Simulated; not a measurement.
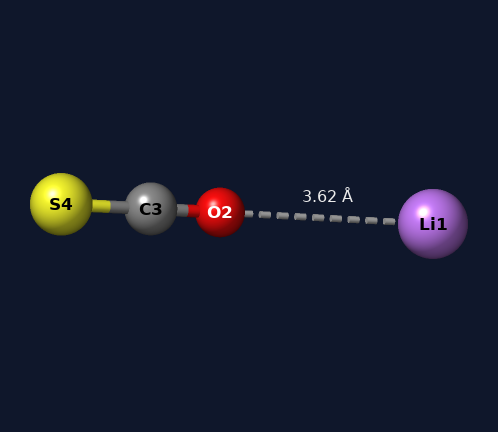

Two molecules or ions; the broken line marks their closest contact (measured against van der Waals radii). The species has charge +1 and is a spin singlet. Geometry: a pair of rigid molecules at a changed separation. Program: an electronic-structure code.

Q: Which two species are they?

A: Li and COS (`O=C=S.[Li+]`).

Give the counterpoise-corrected interaction energy (kcal/mol, monomers kept as in the pair) with RHF-CCSD(T) (frozen core)/def2-TZVPPD; ωB97M-V/def2-TZVPPD.

| level | interaction energy (kcal/mol) |
| --- | --- |
| RHF-CCSD(T) (frozen core)/def2-TZVPPD | −6.7 |
| ωB97M-V/def2-TZVPPD | −7.0 |

Run times: 6 timed runs behind this took 1.6 to 5 s of wall time each (median 4.3 s), on 2 threads of Arm Neoverse V2. The hosts were shared with other jobs. The program was a development build.
